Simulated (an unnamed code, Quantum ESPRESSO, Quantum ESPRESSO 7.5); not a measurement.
# From contact to tunnelling: vacuum gaps between two Al(111) faces

Wanted: T at the Fermi level along a series, and its decay constant, for vacuum gaps between two Al(111) faces.

Calculated with Quantum ESPRESSO 7.5; plane-wave DFT, PBEsol, GBRV ultrasoft pseudopotentials (cross-check by the unnamed code with PAW datasets).

## Step 1: Set-up

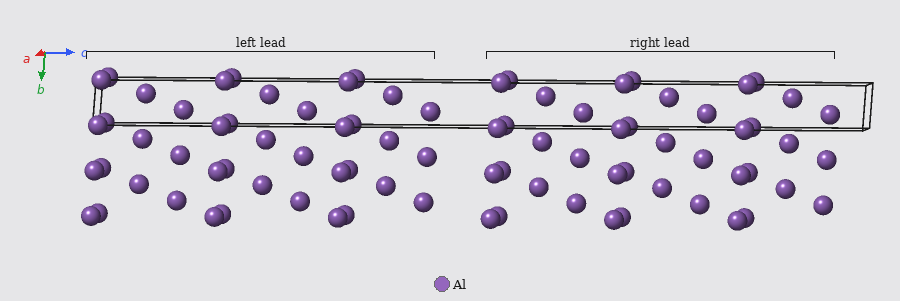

The starting structure, seen from the side, with the c axis across the page (aluminium purple). 1×3×1 cells are drawn. Some periodic images of atoms are drawn too.

The cell holds 18 atoms: 18 Al. Cell: a = 2.857 Å, b = 2.857 Å, c = 43.652 Å, α = 90.0°, β = 90.0°, γ = 60.0°. It derives from Al. Regions: left lead, 9 atoms (9 Al); right lead, 9 atoms (9 Al). The structure is stacked along c, and the current runs across the ab planes.

## Step 2: SCF with pw.x, 4 Å

One periodic cell holds a stretch of lead, the junction and more lead; the atoms stay as built.

j0.scf.in

```
&control
  prefix = 'j0.scf'
  outdir = './out'
  pseudo_dir = './pseudo'
  calculation = 'scf'
  tprnfor = .true.
/
&system
  ibrav = 0
  nat = 18
  ntyp = 1
  ecutwfc = 40
  ecutrho = 200
  occupations = 'smearing'
  smearing = 'mv'
  degauss = 0.01
/
&electrons
  conv_thr = 1e-07
  mixing_beta = 0.25
  electron_maxstep = 120
  mixing_mode = 'local-TF'
/
ATOMIC_SPECIES
  Al  26.9815  al_pbesol_v1.uspp.F.UPF
CELL_PARAMETERS angstrom
  2.85671139599365 0.00000000000000 0.00000000000000
  1.42835569799683 2.47398464021101 0.00000000000000
  0.00000000000000 0.00000000000000 43.65241648794350
ATOMIC_POSITIONS crystal
  Al  0.000000000000 0.000000000000 0.000000000000
  Al  0.333333333000 0.333333333000 0.053433355475
  Al  0.666666667000 0.666666667000 0.106866710949
  Al  0.000000000000 0.000000000000 0.160300066424
  Al  0.333333333000 0.333333333000 0.213733421898
  Al  0.666666667000 0.666666667000 0.267166777373
  Al  0.000000000000 0.000000000000 0.320600132848
  Al  0.333333333000 0.333333333000 0.374033488322
  Al  0.666666667000 0.666666667000 0.427466843797
  Al  0.000000000000 0.000000000000 0.519099800728
  Al  0.333333333000 0.333333333000 0.572533156203
  Al  0.666666667000 0.666666667000 0.625966511678
  Al  0.000000000000 0.000000000000 0.679399867152
  Al  0.333333333000 0.333333333000 0.732833222627
  Al  0.666666667000 0.666666667000 0.786266578102
  Al  0.000000000000 0.000000000000 0.839699933576
  Al  0.333333333000 0.333333333000 0.893133289051
  Al  0.666666667000 0.666666667000 0.946566644525
K_POINTS automatic
  10 10 1 0 0 0
```

Started as:

```console
$ OMP_NUM_THREADS=1 mpirun -n 4 pw.x -nk 4 -in j0.scf.in > j0.scf.out
```

Output:

```text
Program PWSCF v.7.5 starts
[citation notice left out]

     Parallel version (MPI & OpenMP), running on       4 processor cores
     Number of MPI processes:                 4
     Threads/MPI process:                     1

     MPI processes distributed on     1 nodes
[...]
Current dimensions of program PWSCF are:
     Max number of different atomic species (ntypx) = 10
     Max number of k-points (npk) =  40000
     Max angular momentum in pseudopotentials (lmaxx) =  4
     Message from routine setup:
     using ibrav=0 with symmetry is DISCOURAGED, use correct ibrav instead

     K-points division:     npool     =       4
     Subspace diagonalization in iterative solution of the eigenvalue problem:
     a serial algorithm will be used

     G-vector sticks info
     --------------------
     sticks:   dense  smooth     PW     G-vecs:    dense   smooth      PW
     Sum         397     313    109                99095    71025   12957

     Using Slab Decomposition

     bravais-lattice index     =            0
     lattice parameter (alat)  =       5.3984  a.u.
     unit-cell volume          =    2081.9402 (a.u.)^3
     number of atoms/cell      =           18
     number of atomic types    =            1
     number of electrons       =        54.00
     number of Kohn-Sham states=           32
     kinetic-energy cutoff     =      40.0000  Ry
     charge density cutoff     =     200.0000  Ry
     scf convergence threshold =      1.0E-07
     mixing beta               =       0.2500
     number of iterations used =            8  local-TF  mixing
     Exchange-correlation= SLA  PW   PSX  PSC
                           (   1   4  10   8   0   0   0)

     celldm(1)=   5.398402  celldm(2)=   0.000000  celldm(3)=   0.000000
     celldm(4)=   0.000000  celldm(5)=   0.000000  celldm(6)=   0.000000

     crystal axes: (cart. coord. in units of alat)
               a(1) = (   1.000000   0.000000   0.000000 )
               a(2) = (   0.500000   0.866025   0.000000 )
               a(3) = (   0.000000   0.000000  15.280653 )

     reciprocal axes: (cart. coord. in units 2 pi/alat)
               b(1) = (  1.000000 -0.577350  0.000000 )
               b(2) = (  0.000000  1.154701  0.000000 )
               b(3) = (  0.000000  0.000000  0.065442 )

     PseudoPot. # 1 for Al read from file:
     ./pseudo/al_pbesol_v1.uspp.F.UPF
     Pseudo is Ultrasoft + core correction, Zval =  3.0
     Generated by new atomic code, or converted to UPF format
     Using radial grid of  893 points,  3 beta functions with:
                l(1) =   0
                l(2) =   1
                l(3) =   2
     Q(r) pseudized with  8 coefficients,  rinner =    0.900   0.900   0.900
                                                       0.900   0.900

     atomic species   valence    mass     pseudopotential
     Al                3.00    26.98150     Al( 1.00)

      6 Sym. Ops. (no inversion) found

   Cartesian axes

     site n.     atom                  positions (alat units)
         1        Al     tau(   1) = (   0.0000000   0.0000000   0.0000000  )
         2        Al     tau(   2) = (   0.5000000   0.2886751   0.8164966  )
         3        Al     tau(   3) = (   1.0000000   0.5773503   1.6329932  )
         4        Al     tau(   4) = (   0.0000000   0.0000000   2.4494897  )
         5        Al     tau(   5) = (   0.5000000   0.2886751   3.2659863  )
         6        Al     tau(   6) = (   1.0000000   0.5773503   4.0824829  )
         7        Al     tau(   7) = (   0.0000000   0.0000000   4.8989795  )
         8        Al     tau(   8) = (   0.5000000   0.2886751   5.7154761  )
         9        Al     tau(   9) = (   1.0000000   0.5773503   6.5319726  )
        10        Al     tau(  10) = (   0.0000000   0.0000000   7.9321841  )
        11        Al     tau(  11) = (   0.5000000   0.2886751   8.7486807  )
        12        Al     tau(  12) = (   1.0000000   0.5773503   9.5651773  )
        13        Al     tau(  13) = (   0.0000000   0.0000000  10.3816738  )
        14        Al     tau(  14) = (   0.5000000   0.2886751  11.1981704  )
        15        Al     tau(  15) = (   1.0000000   0.5773503  12.0146670  )
        16        Al     tau(  16) = (   0.0000000   0.0000000  12.8311636  )
        17        Al     tau(  17) = (   0.5000000   0.2886751  13.6476602  )
        18        Al     tau(  18) = (   1.0000000   0.5773503  14.4641567  )

     number of k points=    14  Marzari-Vanderbilt smearing, width (Ry)=  0.0100
                       cart. coord. in units 2pi/alat
        k(    1) = (   0.0000000   0.0000000   0.0000000), wk =   0.0200000
        k(    2) = (   0.0000000   0.1154701   0.0000000), wk =   0.1200000
        k(    3) = (   0.0000000   0.2309401   0.0000000), wk =   0.1200000
        k(    4) = (   0.0000000   0.3464102   0.0000000), wk =   0.1200000
        k(    5) = (   0.0000000   0.4618802   0.0000000), wk =   0.1200000
        k(    6) = (   0.0000000  -0.5773503   0.0000000), wk =   0.0600000
        k(    7) = (   0.1000000   0.1732051   0.0000000), wk =   0.1200000
        k(    8) = (   0.1000000   0.2886751   0.0000000), wk =   0.2400000
        k(    9) = (   0.1000000   0.4041452   0.0000000), wk =   0.2400000
        k(   10) = (   0.1000000  -0.6350853   0.0000000), wk =   0.2400000
[...]
k(   14) = (   0.3000000  -0.6350853   0.0000000), wk =   0.1200000

     Dense  grid:    99095 G-vectors     FFT dimensions: (  25,  25, 375)

     Smooth grid:    71025 G-vectors     FFT dimensions: (  24,  24, 360)

     Estimated max dynamical RAM per process >     144.22 MB

     Estimated total dynamical RAM >     504.29 MB

     Initial potential from superposition of free atoms

     starting charge      53.9576, renormalised to      54.0000
     Starting wfcs are   72 randomized atomic wfcs

     total cpu time spent up to now is        2.6 secs

     per-process dynamical memory:   108.0 Mb

     Self-consistent Calculation

     iteration #  1     ecut=    40.00 Ry     beta= 0.25
     Davidson diagonalization with overlap
     ethr =  1.00E-02,  avg # of iterations =  3.1

     total cpu time spent up to now is        6.4 secs

     total energy              =    -119.89122457 Ry
     estimated scf accuracy    <       1.24187397 Ry

     iteration #  2     ecut=    40.00 Ry     beta= 0.25
[...]
negative rho (up, down):  7.806E-04 0.000E+00

[...]
total energy              =    -119.82536223 Ry
     estimated scf accuracy    <       0.93785506 Ry

[...]
total energy              =    -119.87433229 Ry
     estimated scf accuracy    <       0.00334810 Ry

     iteration #  8     ecut=    40.00 Ry     beta= 0.25
[...]
total energy              =    -119.87472579 Ry
     estimated scf accuracy    <       0.00154266 Ry

     iteration #  9     ecut=    40.00 Ry     beta= 0.25
[...]
total energy              =    -119.87473203 Ry
     estimated scf accuracy    <       0.00155269 Ry

     iteration # 10     ecut=    40.00 Ry     beta= 0.25
[...]
total energy              =    -119.87466350 Ry
     estimated scf accuracy    <       0.00179809 Ry

     iteration # 11     ecut=    40.00 Ry     beta= 0.25
[...]
total energy              =    -119.87474349 Ry
     estimated scf accuracy    <       0.00679477 Ry

     iteration # 12     ecut=    40.00 Ry     beta= 0.25
[...]
total energy              =    -119.87472921 Ry
     estimated scf accuracy    <       0.00329935 Ry

[... 26 further iterations ...]
     iteration # 39     ecut=    40.00 Ry     beta= 0.25
[...]
total energy              =    -119.87473446 Ry
     estimated scf accuracy    <       0.00000423 Ry

     iteration # 40     ecut=    40.00 Ry     beta= 0.25
[...]
total energy              =    -119.87473444 Ry
     estimated scf accuracy    <       0.00000478 Ry

     iteration # 41     ecut=    40.00 Ry     beta= 0.25
[...]
total energy              =    -119.87473445 Ry
     estimated scf accuracy    <       0.00000667 Ry

     iteration # 42     ecut=    40.00 Ry     beta= 0.25
[...]
total energy              =    -119.87473444 Ry
     estimated scf accuracy    <       0.00000612 Ry

     iteration # 43     ecut=    40.00 Ry     beta= 0.25
[...]
total energy              =    -119.87473426 Ry
     estimated scf accuracy    <       0.00000762 Ry

     iteration # 44     ecut=    40.00 Ry     beta= 0.25
[...]
total energy              =    -119.87473437 Ry
     estimated scf accuracy    <       0.00000107 Ry

     iteration # 45     ecut=    40.00 Ry     beta= 0.25
[...]
total energy              =    -119.87473442 Ry
     estimated scf accuracy    <       0.00000011 Ry

     iteration # 46     ecut=    40.00 Ry     beta= 0.25
[...]
total energy              =    -119.87473440 Ry
     estimated scf accuracy    <       0.00000083 Ry

     iteration # 47     ecut=    40.00 Ry     beta= 0.25
[...]
total energy              =    -119.87473442 Ry
     estimated scf accuracy    <       0.00000027 Ry

     iteration # 48     ecut=    40.00 Ry     beta= 0.25
[...]
End of self-consistent calculation

          k = 0.0000 0.0000 0.0000 (  9071 PWs)   bands (ev):

    -3.7389  -3.6763  -3.5774  -3.4307  -3.2607  -3.0284  -2.7783  -2.4673
    -2.1575  -1.7514  -1.3836  -0.8819  -0.4577   0.1485   0.6018   1.3173
     1.7974   2.7059   2.9856   4.0438   4.5121   5.6338   6.0491   7.3418
     7.6933   9.1687   9.4479  11.1055  11.3152  13.1406  13.2901  15.2532

          k = 0.0000 0.1155 0.0000 (  9029 PWs)   bands (ev):

    -3.4972  -3.4347  -3.3359  -3.1894  -3.0196  -2.7877  -2.5379  -2.2274
    -1.9180  -1.5125  -1.1452  -0.6443  -0.2206   0.3844   0.8373   1.5513
     2.0311   2.9401   3.2133   4.2715   4.7400   5.8574   6.2729   7.5593
     7.9108   9.3764   9.6553  11.2945  11.5042  13.2799  13.4410  14.8702

          k = 0.0000 0.2309 0.0000 (  8959 PWs)   bands (ev):

    -2.7742  -2.7119  -2.6136  -2.4677  -2.2986  -2.0677  -1.8189  -1.5099
    -1.2017  -0.7983  -0.4324   0.0658   0.4879   1.0893   1.5407   2.2498
     2.7283   3.6362   3.8944   4.9485   5.4158   6.5160   6.9294   8.1800
     8.5304   9.8565  10.1950  10.9748  11.3364  11.4084  11.4988  11.5847

          k = 0.0000 0.3464 0.0000 (  8908 PWs)   bands (ev):

    -1.5763  -1.5144  -1.4168  -1.2720  -1.1042  -0.8752  -0.6281  -0.3217
    -0.0157   0.3839   0.7471   1.2400   1.6591   2.2530   2.7008   3.3983
     3.8723   4.7578   5.0162   6.0129   6.4626   7.2216   7.5502   7.7112
     7.8447   8.0264   8.3212   8.4878   8.6608   8.7239   8.9940   9.2671

          k = 0.0000 0.4619 0.0000 (  8828 PWs)   bands (ev):

     0.0854   0.1465   0.2430   0.3860   0.5518   0.7778   1.0219   1.3235
     1.6254   2.0177   2.3750   2.8556   3.2644   3.8306   4.2503   4.7357
     4.7823   4.8013   4.9317   4.9638   5.1112   5.2018   5.4199   5.7089
     6.0965   6.4461   6.6117   6.7319   6.8868   7.1058   7.5408   7.7854

          k = 0.0000-0.5774 0.0000 (  8800 PWs)   bands (ev):

     2.1913   2.1914   2.2500   2.2515   2.3433   2.3455   2.4810   2.4831
     2.6388   2.6399   2.8181   2.9122   3.0941   3.1505   3.3876   3.4196
     3.6699   3.7099   4.0318   4.0509   4.3396   4.3501   4.6894   5.0776
     5.3888   5.7983   6.0683   6.1366   6.5042   6.5671   7.1538   7.1716

[...]
the Fermi energy is     7.5951 ev

!    total energy              =    -119.87473441 Ry
     estimated scf accuracy    <       0.00000002 Ry
     smearing contrib. (-TS)   =      -0.00144006 Ry
     internal energy E=F+TS    =    -119.87329435 Ry

     The total energy is F=E-TS. E is the sum of the following terms:
     one-electron contribution =      23.84310348 Ry
     hartree contribution      =      14.22206576 Ry
     xc contribution           =     -76.37195665 Ry
     ewald contribution        =     -81.56650694 Ry

     convergence has been achieved in  48 iterations

     Forces acting on atoms (cartesian axes, Ry/au):

     atom    1 type  1   force =     0.00000000    0.00000000    0.00150435
     atom    2 type  1   force =     0.00000000    0.00000000    0.00148128
     atom    3 type  1   force =     0.00000000    0.00000000   -0.00004685
     atom    4 type  1   force =     0.00000000    0.00000000   -0.00179745
     atom    5 type  1   force =     0.00000000    0.00000000    0.00091972
     atom    6 type  1   force =     0.00000000    0.00000000    0.00060806
     atom    7 type  1   force =     0.00000000    0.00000000   -0.00097220
     atom    8 type  1   force =     0.00000000    0.00000000   -0.00008928
     atom    9 type  1   force =     0.00000000    0.00000000    0.00988148
     atom   10 type  1   force =     0.00000000    0.00000000   -0.00988493
     atom   11 type  1   force =     0.00000000    0.00000000    0.00008517
     atom   12 type  1   force =     0.00000000    0.00000000    0.00097288
     atom   13 type  1   force =     0.00000000    0.00000000   -0.00060743
     atom   14 type  1   force =     0.00000000    0.00000000   -0.00091768
     atom   15 type  1   force =     0.00000000    0.00000000    0.00179908
     atom   16 type  1   force =     0.00000000    0.00000000    0.00004407
     atom   17 type  1   force =     0.00000000    0.00000000   -0.00148041
     atom   18 type  1   force =     0.00000000    0.00000000   -0.00149988

     Total force =     0.014665     Total SCF correction =     0.000231

[...]
=------------------------------------------------------------------------------=
   JOB DONE.
=------------------------------------------------------------------------------=
```

Run time: 2.3 min. Hardware: 4 MPI ranks of Arm Neoverse V1, shared host; peak memory 0.6 GiB.

This step gave:

```
free energy  : -1630.9788 eV
Fermi energy : 7.595 eV
```

The run needed 48 iterations to bring the estimated error under 1e-07 Ry; the largest force on any atom, held or free, is 0.25 eV/Å.

(Part 1 of 5 ends here.)

[Logs are printed without paths, hosts, clocks, repeated set-up lines and the standing remarks that a program may print on its own settings, such as how far it seeks lower states.]

[Hosts, paths, dates, database ids (printed as entryN), source tags and the programs' standing remarks are cut or masked in the printed files.]

[Maps of the electrostatic potential energy from the unnamed code leave out the sawtooth potential of an applied field or a dipole correction, so their vacuum need not be flat; planar profiles and work functions include it.]
